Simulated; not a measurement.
## C$_{4}$H$_{9}$B: molecular dynamics (part 2 of 3)

Continued. System: C$_{4}$H$_{9}$B. Method: RKS revPBE/def2-SVP. The geometry comes from this level: PBE0-D4/def2-TZVP.

Geometry of the input (Å):
```
C  -2.2087  -0.3274  0.1277
C  -1.1844  0.2507  -0.5030
B  0.3071  0.0926  -0.0797
C  0.7473  -0.7699  1.1522
C  1.3922  0.8350  -0.9378
H  -2.0550  -0.9583  0.9983
H  -3.2399  -0.2008  -0.1910
H  -1.4254  0.8691  -1.3690
H  1.3168  -0.1413  1.8481
H  1.4592  -1.5362  0.8212
H  -0.0469  -1.2641  1.7137
H  2.4224  0.7000  -0.6030
H  1.3257  0.5107  -1.9843
H  1.1768  1.9107  -0.9644
```

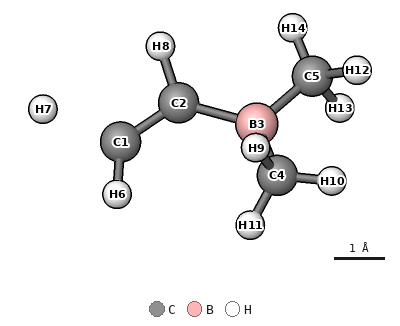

Fig. 1: The geometry at step 13 of the log (ball-and-stick view, seen at a tilt; atoms are numbered from 1 in the order of the input).

Trajectory as extended XYZ, continued
```
14
Properties=species:S:1:pos:R:3:forces:R:3 step=5 time_fs=10.0 energy=-4964.72170 temperature=1240.8
C    -2.2540   -0.3247    0.1297   -3.3285   1.3071  -2.5552
C    -1.1805    0.2890   -0.4674   -1.2781  -1.8099   1.8380
B     0.2532    0.0504   -0.0831    2.6640  -0.3515  -0.1192
C     0.8273   -0.7333    1.1542   -1.2116  -1.4510   0.0978
C     1.3983    0.7865   -0.9645   -0.7296  -0.8924  -0.2680
H    -2.2550   -1.3035    0.6685    0.2617   0.7266   0.2697
H    -3.4632    0.0705   -0.2425    3.3407  -1.2722   1.1948
H    -1.2326    1.0417   -1.2027   -1.0889   1.5554  -1.1748
H     1.0813   -0.1169    2.0129    0.4349   0.7730   0.4225
H     1.7489   -1.2362    0.7986    0.0918  -0.1854   0.3202
H     0.1131   -1.4839    1.6257    0.4931   0.2728  -0.4763
H     2.3426    0.8313   -0.4397    0.7865   0.2831   0.5683
H     1.6842    0.4183   -1.9867   -0.5745  -0.0392   0.2362
H     0.9602    1.7737   -1.0825    0.1385   1.0836  -0.3541
14
Properties=species:S:1:pos:R:3:forces:R:3 step=6 time_fs=12.0 energy=-4964.94296 temperature=1241.8
C    -2.2826   -0.3172    0.1105    2.1423   1.3132  -1.6218
C    -1.2075    0.2860   -0.4522    0.4606   1.1859  -0.6900
B     0.2841    0.0360   -0.0796    0.7562   0.2291  -0.7861
C     0.8342   -0.7366    1.1617    0.5420   1.0645  -0.4443
C     1.3950    0.7698   -0.9783    0.2654   1.6374   4.4842
H    -2.2793   -1.2356    0.5895    0.5352  -2.1508   1.8315
H    -3.2208    0.0041   -0.1417   -3.2400   1.0940  -0.7907
H    -1.2958    1.1768   -1.2212   -0.5362  -1.3181   1.3872
H     1.0672   -0.0727    2.0154    0.0573   0.2710   0.0370
H     1.7766   -1.1732    0.8442    0.8207  -0.4086   0.0125
H     0.2191   -1.4984    1.5350   -1.4677  -1.6636   0.9112
H     2.3610    0.9159   -0.3313   -1.1273  -0.2582  -1.1290
H     1.6511    0.4338   -1.9125    0.7798  -1.4511  -3.0339
H     0.9892    1.7833   -1.1391    0.0115   0.4553  -0.1679
14
Properties=species:S:1:pos:R:3:forces:R:3 step=7 time_fs=14.0 energy=-4963.45370 temperature=1049.6
C    -2.3045   -0.3054    0.0860   13.6863  -5.0161   2.2015
C    -1.2330    0.2869   -0.4392    1.8965   2.3704  -1.4629
B     0.3177    0.0224   -0.0790   -0.9822   0.6027  -1.1308
C     0.8428   -0.7365    1.1678    1.1419   0.7790   0.1212
C     1.3925    0.7584   -0.9778    1.0518   2.5589   2.6428
H    -2.2831   -1.2502    0.5806    0.5289  -1.0392   1.0889
H    -3.1025   -0.0205   -0.0711  -15.5715   5.6391  -3.1867
H    -1.3795    1.2614   -1.1865   -0.0068  -2.1414   1.8142
H     1.0552   -0.0181    2.0194   -0.3539  -0.4530  -0.4016
H     1.8357   -1.1258    0.8903    0.4001  -0.1499   0.0769
H     0.2689   -1.5767    1.4793   -1.0906  -1.0214   0.8647
H     2.3363    0.9905   -0.2662   -1.2784  -0.7221  -1.7693
H     1.6479    0.3937   -1.9546    0.5519  -0.8095  -0.9304
H     1.0186    1.8104   -1.2022    0.0261  -0.5977   0.0715
14
Properties=species:S:1:pos:R:3:forces:R:3 step=8 time_fs=16.0 energy=-4964.21405 temperature=2324.4
C    -2.2823   -0.3098    0.0686   -6.6075  -1.1515   0.9119
C    -1.2524    0.2953   -0.4309    3.5960   2.9834  -1.7755
B     0.3478    0.0110   -0.0823   -2.1874   0.6786  -1.0591
C     0.8551   -0.7339    1.1742    0.8488  -1.6830   0.5049
C     1.3935    0.7552   -0.9687    1.0894   2.0302  -1.0488
H    -2.2667   -1.3045    0.6133    0.0033   0.9229  -0.1834
H    -3.5804    0.1709   -0.1226    3.8179  -1.5547   0.5193
H    -1.4635    1.2640   -1.0823    0.4350  -1.5992   1.0902
H     1.0297    0.0191    2.0079   -0.5259  -0.6752  -0.2651
H     1.9102   -1.0842    0.9394   -0.5532   0.1159   0.2232
H     0.2770   -1.6940    1.4567    0.4091   1.4043   0.2153
H     2.2627    1.0376   -0.2689   -0.1222  -0.7823  -1.2308
H     1.6658    0.3226   -2.0322   -0.0389   0.3038   1.9255
H     1.0490    1.8145   -1.2625   -0.1643  -0.9933   0.1723
14
Properties=species:S:1:pos:R:3:forces:R:3 step=9 time_fs=18.0 energy=-4962.40740 temperature=1207.7
C    -2.2814   -0.3179    0.0541   -5.3291  -2.0780   1.6665
C    -1.2602    0.3134   -0.4283    3.5347   0.0988   0.2638
B     0.3701    0.0020   -0.0895   -2.6569   0.6622  -0.7170
C     0.8701   -0.7367    1.1823    0.7363  -2.6164  -0.0586
C     1.3979    0.7585   -0.9630   -0.5986   0.6335  -3.4495
H    -2.2502   -1.3235    0.6391   -0.4219   1.4893  -0.7438
H    -3.9121    0.3027   -0.1541    3.6390  -1.5305   0.4586
H    -1.5308    1.2055   -0.9364    0.1583   1.4439  -1.0583
H     0.9841    0.0304    1.9864   -0.5332  -0.3837   0.2628
H     1.9635   -1.0382    0.9970   -0.9294   0.1065   0.1782
H     0.3008   -1.7576    1.4423    0.8144   2.1982   0.0883
H     2.1843    1.0546   -0.3187    2.2620  -0.1697   0.5855
H     1.6822    0.2631   -2.0361   -0.1434   0.6458   2.4875
H     1.0731    1.7807   -1.3163   -0.5321  -0.4999   0.0360
14
Properties=species:S:1:pos:R:3:forces:R:3 step=10 time_fs=20.0 energy=-4961.82997 temperature=825.0
C    -2.2976   -0.3326    0.0450   -2.8261  -0.5558   0.7604
C    -1.2567    0.3318   -0.4249    2.2717  -2.6466   1.8577
B     0.3830   -0.0047   -0.0992   -2.5403   0.7203  -0.2316
C     0.8876   -0.7480    1.1901    0.4823  -1.6291  -0.7759
C     1.4004    0.7638   -0.9683   -0.6871  -0.1424  -2.3382
H    -2.2498   -1.2855    0.6364   -0.6444   0.4108  -0.3207
H    -4.1045    0.3759   -0.1681    3.1573  -1.3577   0.3846
H    -1.5920    1.2022   -0.8310   -0.2493   3.4104  -2.0743
H     0.9181    0.0271    1.9749   -0.5104  -0.0775   0.5705
H     1.9812   -0.9881    1.0614   -0.4266  -0.0887   0.0005
H     0.3557   -1.7370    1.4312    0.3132   1.2918   0.3056
H     2.1926    1.0652   -0.3460    2.3445   0.0016   0.8739
H     1.6932    0.2284   -1.9448    0.1477   0.1780   1.2468
H     1.0769    1.7277   -1.3687   -0.8323   0.4850  -0.2592
14
Properties=species:S:1:pos:R:3:forces:R:3 step=11 time_fs=22.0 energy=-4961.79059 temperature=774.9
C    -2.3228   -0.3491    0.0383   -1.0444   2.4838  -1.0430
C    -1.2459    0.3416   -0.4155   -0.9989   0.2549   0.7332
B     0.3867   -0.0088   -0.1097   -2.0491   0.7923   0.3443
C     0.9065   -0.7644    1.1955    0.5596   1.8397  -1.2729
C     1.4007    0.7687   -0.9812    0.6708   1.7211   2.0758
H    -2.2740   -1.2317    0.6214   -0.6328  -1.6133   0.8214
H    -4.1759    0.3972   -0.1674    3.0305  -1.3451   0.3662
H    -1.6628    1.3294   -0.8051    1.3310  -0.6165  -0.2941
H     0.8325    0.0208    1.9852   -0.3694  -0.2605   0.1781
H     1.9826   -0.9413    1.1259    0.5637  -0.2570  -0.1338
H     0.4226   -1.6669    1.4319   -1.1697  -1.6164   0.9085
H     2.2907    1.0758   -0.3399   -0.3397  -0.4946  -0.6748
H     1.7098    0.2004   -1.8058    1.0456  -1.5253  -1.7489
H     1.0487    1.6932   -1.4309   -0.5971   0.6370  -0.2598
14
Properties=species:S:1:pos:R:3:forces:R:3 step=12 time_fs=24.0 energy=-4961.84650 temperature=842.7
C    -2.3515   -0.3577    0.0283   -0.3707   3.0351  -1.0920
C    -1.2383    0.3523   -0.4037   -2.6147   0.9756   0.5568
B     0.3831   -0.0100   -0.1191   -1.5051   0.8024   0.7700
C     0.9273   -0.7750    1.1968   -0.1392   2.7489  -1.0023
C     1.4031    0.7791   -0.9874    1.2966   1.9001   1.7495
H    -2.3225   -1.2397    0.6378   -0.4943  -1.1687   0.4219
H    -4.1314    0.3669   -0.1527    3.2870  -1.4381   0.3450
H    -1.6826    1.4331   -0.7904    1.8507  -2.2876   0.2947
H     0.7328    0.0045    2.0023   -0.0072  -0.5000  -0.3456
H     2.0055   -0.9044    1.1852    0.7227  -0.2317  -0.1039
H     0.4447   -1.6587    1.4674   -1.2220  -2.0894   0.7965
H     2.3757    1.0675   -0.3596   -1.6478  -0.3874  -1.0877
H     1.7664    0.1141   -1.7337    0.6808  -1.1239  -1.4213
H     0.9977    1.6832   -1.5032    0.1631  -0.2352   0.1182
14
Properties=species:S:1:pos:R:3:forces:R:3 step=13 time_fs=26.0 energy=-4962.76469 temperature=1432.2
C    -2.3813   -0.3565    0.0148   -0.9248   1.8882   0.1687
C    -1.2391    0.3662   -0.3902   -2.6854   0.2642   0.7626
B     0.3742   -0.0084   -0.1256   -0.9585   0.7432   0.9117
C     0.9476   -0.7767    1.1949   -1.4596   0.0539   0.1304
C     1.4098    0.7957   -0.9880    1.5105  -0.4633  -0.7687
H    -2.3900   -1.2925    0.6704   -0.1237   0.7144  -0.9847
H    -3.9610    0.2816   -0.1247    3.9354  -1.5876   0.2746
H    -1.6316    1.4492   -0.7644    1.4920  -2.1539   0.2224
H     0.6328   -0.0309    2.0062    0.3823  -0.4341  -0.4999
H     2.0561   -0.8764    1.2405   -0.2697  -0.1056  -0.0710
H     0.4201   -1.7305    1.5334    0.5191   0.6462  -0.4140
H     2.3976    1.0444   -0.4210   -1.4293   0.1069  -0.6059
H     1.8491   -0.0152   -1.7160   -0.7653   1.0745   0.4975
H     0.9530    1.6641   -1.5709    0.7771  -0.7471   0.3762
14
Properties=species:S:1:pos:R:3:forces:R:3 step=14 time_fs=28.0 energy=-4964.18426 temperature=2262.8
C    -2.4141   -0.3492    0.0018   -1.1392   1.4045   0.8168
C    -1.2485    0.3808   -0.3742   -1.5343  -2.4999   1.5792
B     0.3618   -0.0042   -0.1289   -0.4154   0.6586   0.9590
C     0.9632   -0.7782    1.1933   -1.7175  -1.1294   0.4733
C     1.4212    0.8107   -0.9911   -0.3918  -2.4542  -2.0254
H    -2.4621   -1.3179    0.6654    0.4691   1.2804  -1.4478
H    -3.6399    0.1355   -0.0863    3.6632  -1.2066  -0.0219
H    -1.5235    1.3828   -0.7299    0.3200   0.2202  -0.5942
H     0.5474   -0.0830    1.9910    0.5902  -0.0701  -0.2629
H     2.0964   -0.8525    1.2932   -1.0560  -0.0064  -0.1345
H     0.4153   -1.7776    1.5835    1.1851   1.5941  -1.0619
H     2.3649    1.0253   -0.5056    0.5047   0.8672   0.6605
H     1.9025   -0.1035   -1.6793   -1.3722   1.8531   0.8198
H     0.9380    1.6164   -1.6242    0.8939  -0.5115   0.2400
14
Properties=species:S:1:pos:R:3:forces:R:3 step=15 time_fs=30.0 energy=-4961.01586 temperature=613.2
C    -2.4505   -0.3374   -0.0086   29.4862  -9.8270   2.4362
C    -1.2629    0.3875   -0.3531   -0.6729  -6.0211   2.6491
B     0.3480    0.0024   -0.1288    0.1385   0.4967   1.1262
C     0.9733   -0.7834    1.1933   -1.7471  -0.9564   0.0146
C     1.4315    0.8179   -1.0007   -1.9261  -3.6401  -1.6844
H    -2.5163   -1.2943    0.6048    0.9680   0.4218  -0.8597
H    -3.1786   -0.0568   -0.0486  -27.2457  11.3675  -2.3417
H    -1.4031    1.3248   -0.7181   -0.7193   3.4639  -1.7328
H     0.4846   -0.1377    1.9657    0.5495   0.4495   0.1794
H     2.0963   -0.8287    1.3406   -0.8925   0.0679  -0.1959
H     0.4559   -1.7636    1.5929    0.9283   1.0217  -1.0866
H     2.3514    1.0395   -0.5649    1.9140   1.3438   1.4859
H     1.9033   -0.1207   -1.6112   -1.2593   1.5359   0.3660
H     0.9573    1.5492   -1.6683    0.4783   0.2759  -0.3561
14
Properties=species:S:1:pos:R:3:forces:R:3 step=16 time_fs=32.0 energy=-4963.75575 temperature=3536.5
C    -2.3922   -0.3572   -0.0111   -3.2180   4.4777  -1.0210
C    -1.2794    0.3748   -0.3235    1.0436  -0.9690   0.1418
B     0.3346    0.0108   -0.1247    0.7595   0.2968   1.3817
C     0.9778   -0.7916    1.1934   -1.6328   1.0387  -1.0227
C     1.4355    0.8133   -1.0157   -0.4207  -1.8681   1.0056
H    -2.5335   -1.2545    0.5114    0.4124  -2.0518   0.7888
H    -3.7605    0.1861   -0.1007    4.0480  -1.3315  -0.0452
H    -1.3102    1.3995   -0.7727   -0.6842  -0.4242   0.0489
H     0.4429   -0.1752    1.9473    0.4514   0.7294   0.4149
H     2.0620   -0.8024    1.3806    0.1332   0.1745  -0.1767
H     0.5320   -1.7106    1.5608   -0.2319  -1.2196  -0.3692
H     2.4112    1.1051   -0.5673   -0.4963   0.6054   0.3952
H     1.8560   -0.0792   -1.5290   -0.2139  -0.2601  -0.7872
H     0.9948    1.4925   -1.7261    0.0497   0.8019  -0.7547
14
Properties=species:S:1:pos:R:3:forces:R:3 step=17 time_fs=34.0 energy=-4961.28590 temperature=2064.8
C    -2.3443   -0.3626   -0.0170   -3.6858   2.1523  -0.3188
C    -1.2926    0.3590   -0.2935    3.1113   2.5900  -1.7402
B     0.3240    0.0203   -0.1156    1.2420   0.2315   1.4258
C     0.9770   -0.7965    1.1902   -1.6417   3.0287  -1.4807
C     1.4382    0.8028   -1.0274   -0.6778   2.0739   2.3835
H    -2.5348   -1.2933    0.4481   -0.1101  -1.4212   0.5517
H    -4.1873    0.3780   -0.1544    2.9249  -1.1378   0.1002
H    -1.2435    1.4579   -0.8254   -0.9176  -2.2945   1.1745
H     0.4185   -0.1848    1.9448    0.4603   0.4463   0.2751
H     2.0328   -0.7694    1.4138    0.9190   0.2906  -0.1851
H     0.5993   -1.7042    1.5145   -1.1073  -2.9557   0.2648
H     2.4521    1.1939   -0.5545   -2.0071  -0.3110  -0.3913
H     1.8004   -0.0476   -1.4770    1.3098  -2.9353  -2.0821
H     1.0343    1.4665   -1.8127    0.1800   0.2420   0.0227
14
Properties=species:S:1:pos:R:3:forces:R:3 step=18 time_fs=36.0 energy=-4960.49015 temperature=1466.7
C    -2.3082   -0.3611   -0.0238   -5.1628  -2.3734   1.2400
C    -1.2957    0.3515   -0.2690    5.0339   4.0670  -2.4415
B     0.3178    0.0305   -0.1015    1.5787   0.2149   1.0494
C     0.9710   -0.7917    1.1822   -1.9238   0.6572  -0.0515
C     1.4387    0.7989   -1.0315   -0.1753   0.6345   0.2490
H    -2.5404   -1.3865    0.4060    0.2108   1.1551  -0.4834
H    -4.5022    0.5264   -0.2043    1.9427  -0.8025   0.0975
H    -1.2120    1.4285   -0.8332   -1.0097  -2.0567   1.2706
H     0.4116   -0.1773    1.9528    0.4233  -0.0985   0.0925
H     2.0388   -0.7253    1.4400    0.2624   0.1892  -0.4455
H     0.6241   -1.8110    1.4784   -0.1005   0.0538  -0.4795
H     2.4160    1.2708   -0.5568   -1.8244  -0.8120  -0.4847
H     1.7950   -0.1284   -1.5048    0.5352  -0.4677  -0.4990
H     1.0806    1.4498   -1.8985    0.2096  -0.3609   0.8860
14
Properties=species:S:1:pos:R:3:forces:R:3 step=19 time_fs=38.0 energy=-4959.98020 temperature=1127.1
C    -2.2886   -0.3673   -0.0267   -4.7059  -3.3466   1.2506
C    -1.2827    0.3570   -0.2524    4.5067   2.0229  -1.3794
B     0.3172    0.0416   -0.0835    1.7548   0.1490   0.4892
C     0.9587   -0.7848    1.1740   -1.0482  -0.8695   0.7901
C     1.4386    0.7970   -1.0348   -0.9011  -1.8107  -1.7031
H    -2.5379   -1.4355    0.3454    0.2842   1.7498  -0.4968
H    -4.7427    0.6441   -0.2505    1.4249  -0.6114   0.0836
H    -1.2191    1.3204   -0.7923   -0.8578   0.2979   0.1480
H     0.4210   -0.1736    1.9643    0.2216  -0.4410   0.1020
H     2.0548   -0.6739    1.4490   -0.6946  -0.0797  -0.7452
H     0.6451   -1.9157    1.4238    0.3609   2.1059  -0.6703
H     2.3101    1.3166   -0.5776   -0.0979  -0.4533   0.2205
H     1.8101   -0.2271   -1.5516   -0.1258   1.7259   0.8665
H     1.1350    1.4193   -1.9503   -0.1220  -0.4392   1.0444
14
Properties=species:S:1:pos:R:3:forces:R:3 step=20 time_fs=40.0 energy=-4959.46116 temperature=865.1
C    -2.2842   -0.3841   -0.0255   -1.9006  -0.6301   0.1788
C    -1.2552    0.3691   -0.2403    1.9583  -3.5830   1.5238
B     0.3229    0.0531   -0.0639    1.6116   0.1928  -0.0733
C     0.9432   -0.7806    1.1684   -0.2248  -0.9253   0.7546
C     1.4356    0.7894   -1.0436   -2.2257  -3.6309  -2.2481
H    -2.5245   -1.4175    0.2657   -0.1496   0.1898   0.1618
H    -4.9286    0.7383   -0.2935    1.1382  -0.5093   0.0736
H    -1.2591    1.2236   -0.7457   -0.7376   4.7169  -2.3510
H     0.4389   -0.1867    1.9797   -0.0877  -0.5215   0.2687
H     2.0442   -0.6256    1.4296   -0.7938  -0.2860  -0.7779
H     0.6800   -1.9398    1.3437    0.2511   2.2757  -0.3938
H     2.2005    1.3450   -0.5900    1.9626   0.5574   1.2917
H     1.8204   -0.2597   -1.5653   -0.1222   2.1299   1.2458
H     1.1847    1.3720   -1.9622   -0.6798   0.0237   0.3453
```

The run behind this (14 atoms in its input) took 34 s of wall time on 4 threads of Arm Neoverse V2. Command: `dft run in.yaml --threads 4 --pin off --events-out ev --progress --plain --max-ram 10444MiB`. The host was shared, and the program was a development build.
